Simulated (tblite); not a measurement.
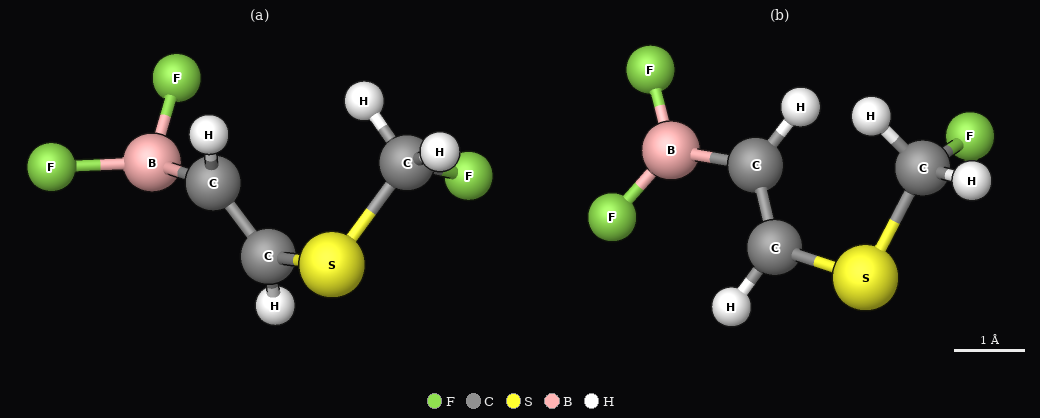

The structure of C3H4BF3S before (left) and after (right) a relaxation, at one scale.

A ball-and-stick model, seen at a tilt.

These are results of tblite 0.8.0, GFN2-xTB geometry optimisation, gas phase, not measurements. 

Q: What changed between the two?

A: The energy falls by 1.832 eV in 101 geometry steps. The atom that moves furthest after the best rigid fit is an H atom (1.44 Å). By element the largest moves are H 1.44 Å, F 1.05 Å, C 0.48 Å, S 0.40 Å, B 0.20 Å. Among the contacts that change: B–F 1.483 → 1.323 Å, C–S 1.795 → 1.734 Å, C–H 1.130 → 1.093 Å, C–F 1.394 → 1.358 Å. Among the angles between lasting bonds that change: S–C–C 115.2° → 128.8°, S–C–H 123.0° → 110.2°, C–B–F 114.5° → 122.8°. Groups turn about C–S by about 70°. The run took 0.45 s on 1 thread of Arm Neoverse V2 (shared host).
